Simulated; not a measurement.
Run report: LuAs, single-point calculation

The run: single-point calculation of LuAs (Pm-3m, 2 atoms in the cell). Method and program: DFT, r2SCAN, dispersion d3bjatm, plane waves, PAW, no spin polarisation.

The structure was built on a prototype by a generator; it need not be a known phase. Figures and captions count atoms from 1; the log counts them from 0 in places.

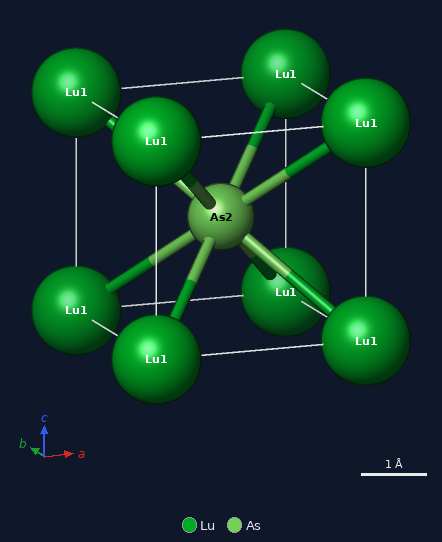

Fig. 1: The structure (ball-and-stick view of the cell of the calculation, seen slightly off an axis; atoms are numbered from 1 in the order of the input). Near neighbours in the crystal (not all of them lie inside the picture): Lu has 8 As at 3.03 Å; As has 8 Lu at 3.03 Å.

Summary:

| quantity | value |
| --- | --- |
| outcome | converged |
| space group (tolerance 0.01 Å) | Pm-3m (221) |
| electrons treated | 40 |
| free energy | −19610.7847 eV |
| Fermi energy | 15.286 eV |
| pressure | −1.16 GPa |
| largest force (length of the vector) | under 0.001 eV/Å |
| hardware | 2 threads of Arm Neoverse V1, 24 GiB of memory available, shared host |
| wall time | 6.8 s (CPU time 13 s) |
| peak memory | 0.45 GiB |

Remarks:

Settings chosen away from the usual ones: hamiltonian.dispersion = "d3bjatm", magnetization = null.

Input file:
```yaml
crystal:
  lattice:
    - [3.4940065074, 0.0, 0.0]
    - [0.0, 3.4940065074, 0.0]
    - [0.0, 0.0, 3.4940065074]
  atoms:
    - { symbol: Lu, position: [0.0, 0.0, 0.0] }
    - { symbol: As, position: [0.5, 0.5, 0.5] }
basis:
  ecutwfc: 500
  ecutrho_ratio: 4
kpoints:
  mp_grid: { grid: [10, 10, 10] }
hamiltonian:
  xc: r2scan
  dispersion: d3bjatm
scf:
  occupations: { method: gaussian, width: 0.05 }
output:
  forces: true
  stress: true
  write_density: true
  write_potential: true
  elf: true
  volumetric_format: npy
```

Command:
```bash
dft run input.yaml --threads 2 --pin off --max-ram 2662MiB --backend cpu --events-out ev --progress --plain --runs-dir out
```

Log:
```
Engine: dft, aarch64-unknown-linux-gnu
Pseudopotentials: kind: paw
Pseudopotential: Lu, paw, valence charge 25, recommended cutoff 500 eV (meta_gga), Lu.paw
Pseudopotential: As, paw, valence charge 15, recommended cutoff 500 eV (meta_gga), As.paw
Functional definition: r2SCAN
  parameter k0 = 0.174
  parameter k1 = 0.065
  parameter a1 = 4.9479
  exchange = r2scan_x(k0 = k0, k1 = k1, a1 = a1)
  correlation = r2scan_c
Crystal: 2 atoms, lattice volume = 42.655 Å³
Basis set: ecut = 500 eV, 1045 PW (Γ), exchange–correlation on 108×108×108 points (64 copies of the dense FFT grid, shifted against one another)
Bands: 24, of which v1, the nominal top of the filled ones, is band 20 counted from 1 (19 counted from 0)
Symmetry: 48 space group operations
Space group: Pm-3m (ITA 221), of the structure as read, at distance tolerance 3.5e-5 Å
k-points: 56 of 1000
Non-local potential: Lu, projectors of the file, l = 0: 3, l = 1: 2, l = 2: 2, l = 3: 3
Non-local potential: As, projectors of the file, l = 0: 2, l = 1: 2, l = 2: 3, l = 3: 1
PAW form: soft (Blöchl's): semilocal exchange-correlation on the pseudo side does not see the compensation charge
PAW frozen core: Lu, regenerated for the run's functional (the file was generated under x = pbe(κ = 0.804, μ = 0.2195149727645171), c = pbe(β = 0.06672455060314922))
PAW frozen core: As, regenerated for the run's functional (the file was generated under x = pbe(κ = 0.804, μ = 0.2195149727645171), c = pbe(β = 0.06672455060314922))
PAW one-centre angular grid: Lu, 974 points (default); XC on 160 Gauss nodes
PAW one-centre angular grid: As, 590 points (default); XC on 160 Gauss nodes
Initial density: superposition of atomic densities (neutral atoms: chi_scale 0, normalization atom), corrected by the library's trained network
Initial wavefunctions: pseudopotential atomic-orbital guess
Functional: x = r2scan, c = r2scan; τ floored in thin density (d = 2e-4 eV/Å³)
SCF iter   1: F=—  HF=-19610.782080 eV  |F-HF|=—  |Δ(HF+E_count)|=         —  Δρ=1.32e-2  dr2=1.07e-1  dr2_τ=1.35e-2  ethr=1.77e-3  ⟨swp⟩=5.7  Hψ=6017  notcnv=0
preconditioner: auto → Kerker (q_TF=auto, 2.699 Å⁻¹)  [metal: Δε(μ)=0.017 eV  Ē_g=13.633 eV  σ=0.050 eV  W_gap=0.19  n_scr=18 (ndim 8)  ℏωp=30.1 eV  f_vac=0.000  D(μ)=1.31/eV (n_scr^D=6)]
SCF iter   2: F=—  HF=-19610.793806 eV  |F-HF|=—  |Δ(HF+E_count)|=   1.17e-2  Δρ=9.05e-3  dr2=6.26e-2  dr2_τ=3.24e-3  ethr=2.67e-4  ⟨swp⟩=3.0  Hψ=3311  notcnv=0
SCF iter   3: F=—  HF=-19610.786485 eV  |F-HF|=—  |Δ(HF+E_count)|=   7.32e-3  Δρ=6.15e-3  dr2=3.04e-2  dr2_τ=3.85e-4  ethr=1.56e-4  ⟨swp⟩=2.8  Hψ=2215  notcnv=0
SCF iter   4: F=—  HF=-19610.785707 eV  |F-HF|=—  |Δ(HF+E_count)|=   7.79e-4  Δρ=2.92e-3  dr2=7.23e-3  dr2_τ=1.42e-4  ethr=7.60e-5  ⟨swp⟩=2.0  Hψ=3080  notcnv=0
SCF iter   5: F=—  HF=-19610.784263 eV  |F-HF|=—  |Δ(HF+E_count)|=   1.44e-3  Δρ=9.57e-4  dr2=2.13e-4  dr2_τ=4.01e-5  ethr=1.81e-5  ⟨swp⟩=2.1  Hψ=2621  notcnv=0
SCF iter   6: F=—  HF=-19610.784594 eV  |F-HF|=—  |Δ(HF+E_count)|=   3.30e-4  Δρ=5.37e-4  dr2=1.71e-4  dr2_τ=3.17e-6  ethr=5.33e-7  ⟨swp⟩=2.2  Hψ=2478  notcnv=0
SCF iter   7: F=—  HF=-19610.784658 eV  |F-HF|=—  |Δ(HF+E_count)|=   6.44e-5  Δρ=1.03e-4  dr2=3.85e-6  dr2_τ=1.62e-7  ethr=4.27e-7  ⟨swp⟩=2.2  Hψ=2401  notcnv=0
SCF iter   8: F=—  HF=-19610.784666 eV  |F-HF|=—  |Δ(HF+E_count)|=   7.95e-6  Δρ=5.98e-5  dr2=2.51e-6  dr2_τ=1.42e-7  ethr=9.63e-9  ⟨swp⟩=2.0  Hψ=2475  notcnv=0
SCF iter   9: F=—  HF=-19610.784667 eV  |F-HF|=—  |Δ(HF+E_count)|=   6.75e-7  Δρ=1.39e-5  dr2=1.44e-7  dr2_τ=3.66e-9  ethr=6.28e-9  ⟨swp⟩=2.0  Hψ=1964  notcnv=0
SCF iter  10: F=-19610.784667 eV  HF=-19610.784667 eV  |F-HF|=1.48e-9  |Δ(HF+E_count)|=   1.40e-9  Δρ=2.42e-6  dr2=1.58e-9  dr2_τ=5.35e-10  ethr=2.50e-10  ⟨swp⟩=10.8  Hψ=11237  notcnv=0
SCF 1 converged in 10 iterations: F = -19610.784667 eV  dr2 = 1.58e-9
  greatest PAW one-centre occupation: 0.999 electrons in one spin orbital (limit 2), on the As atom at site 1 (counted from 0), in its partial waves of l = 2
```

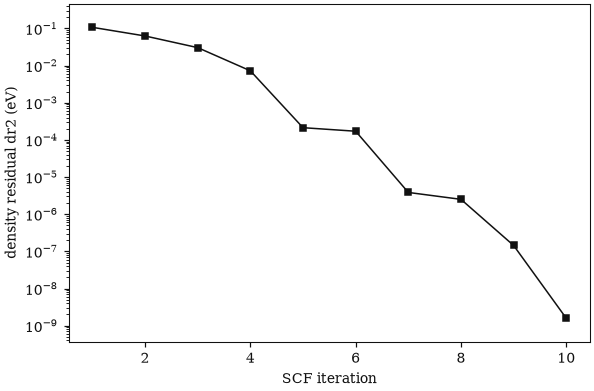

Fig. 2: Convergence of the self-consistent field: density residual dr2 against the SCF iteration. The residual falls at every step.

```
SCF converged after 10 iterations
Free energy (F): -19610.784667 eV
Harris-Foulkes:  -19610.784667 eV  (|F-HF|=1.48e-9)
Internal energy: -19610.782961 eV  (E = F + TS)
E sigma→0 (E₀):  -19610.783814 eV
Entropy (-TS):   -0.001706 eV (-0.853 meV/atom)
Fermi energy:    15.285679 eV
--- Per-component energies (eV) ---
  E_band       = -150.851593
  E_kinetic    = 524.112407
  E_local      = -7806.372297  (includes V_loc(G=0)·N_el)
  E_nonlocal   = -100.393297
  E_hartree    = 3503.200371
  E_xc         = -290.339890
  E_vxc        = -378.522894  (∫ρ·V_xc dr)
  E_paw        = -9230.877536  (= ΣΔE_a)
  E_vpaw       = 583.670672  (= ΣTr[D̂ρ^β])
  E_aug_tail   = 0.000006  (compensation charges beyond the density's cutoff)
  E_vtau       = 20.248887  (kinetic-family band-sum trace: ∫τ·v_τ [+ j·A + Jᵃ·Aᵃ] dr)
  E_ewald      = -6208.969746
  E_disp       = -0.363093  (pairwise vdW)
  E_core_change = -0.779885  (= ΣΔE_core)
  E_smearing   = -0.001706  (= −TS)
  E_closure    = 0.000000  (closes the sum)
  Σ components = -19610.784667   (vs F -19610.784667, Δ=0.00e0)
--- Forces (eV/Å), atoms counted from 1 ---
  atom   1  Lu    -0.00000000     0.00000000     0.00000000
  atom   2  As     0.00000000    -0.00000000    -0.00000000
  max |Σ_I F_I| component: 8.87e-31 eV/Å
--- Stress (GPa, compression-positive) ---
       -1.161168      -0.000000      -0.000000
       -0.000000      -1.161168       0.000000
        0.000000       0.000000      -1.161168
  P = ⅓ Tr σ = -1.1612 GPa (-11.612 kbar)
--- Band table (eV; the first three rows and the last of 56) ---
  k-point 0: bands = ["-43.2012", "-20.3343", "-20.3343", "-20.3343", "-20.3332", "-20.3332", "-13.1423", "-13.1423", "-13.1423", "2.3435", "9.6517", "9.6517", "9.6517", "9.6656", "9.6656", "9.6656", "9.6991", "14.6658", "14.6658", "15.3591", "15.3591", "15.3591", "18.3740", "19.7265"]
  k-point 1: bands = ["-43.2004", "-20.3346", "-20.3346", "-20.3343", "-20.3332", "-20.3324", "-13.1672", "-13.1398", "-13.1398", "2.4645", "9.6452", "9.6549", "9.6549", "9.6630", "9.6675", "9.6675", "9.6981", "13.6067", "14.7492", "15.2340", "15.2340", "15.8649", "19.1673", "19.7669"]
  k-point 2: bands = ["-43.1982", "-20.3354", "-20.3354", "-20.3342", "-20.3331", "-20.3305", "-13.2317", "-13.1331", "-13.1331", "2.8084", "9.6276", "9.6563", "9.6614", "9.6614", "9.6750", "9.6750", "9.6952", "11.9965", "14.9313", "14.9313", "14.9845", "16.7243", "19.8761", "20.3672"]
  k-point 55: bands = ["-43.1757", "-20.3405", "-20.3405", "-20.3405", "-20.3208", "-20.3208", "-13.3121", "-13.3121", "-13.3121", "5.8578", "9.6624", "9.6624", "9.6624", "9.6999", "9.6999", "9.6999", "9.7909", "10.5726", "10.5726", "10.5726", "18.9707", "18.9707", "18.9707", "21.7931"]
```

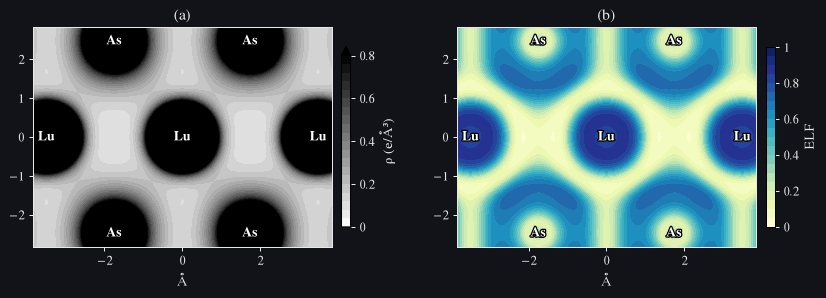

Fig. 3: (a) valence electron density; (b) ELF on the (011) plane of the conventional cell. Atoms in the plane: Lu and As. Lu–As (3.03 Å): ρ is about 0.21 e/Å³ halfway; the ELF is about 0.40 at the midpoint (no shared pair; the contact is polar). Away from the nuclei the density in this plane falls to 0.08 e/Å³ at its lowest. The strong features right at Lu lie inside the PAW spheres (semicore, d or f shells) and say nothing about bonding. In a PAW calculation such maps are meaningful between the atoms, not at the nuclei.

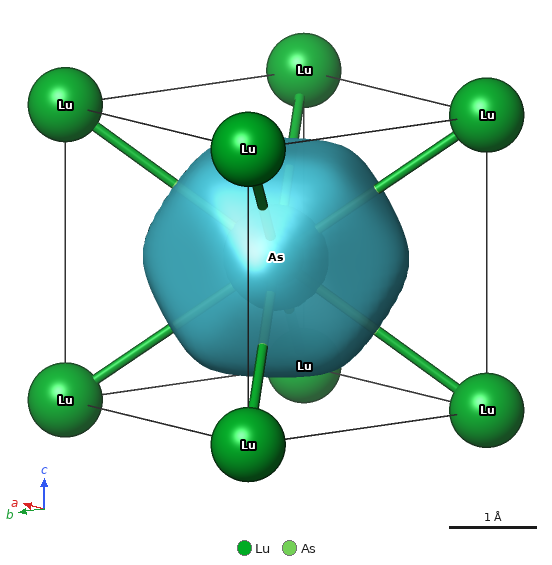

Fig. 4: Isosurface of the electron localisation function at 0.5 (cyan), seen at an oblique angle. Only the valence region is drawn (cores and ρ < 0.01 e/Å³ removed). Sticks mark near contacts. The outline is the cell set on symmetry axes. Along the contacts the grid gives the following. Lu–As (3.03 Å): the ELF is about 0.40 at the midpoint (a polar contact without a shared pair, in a metal).
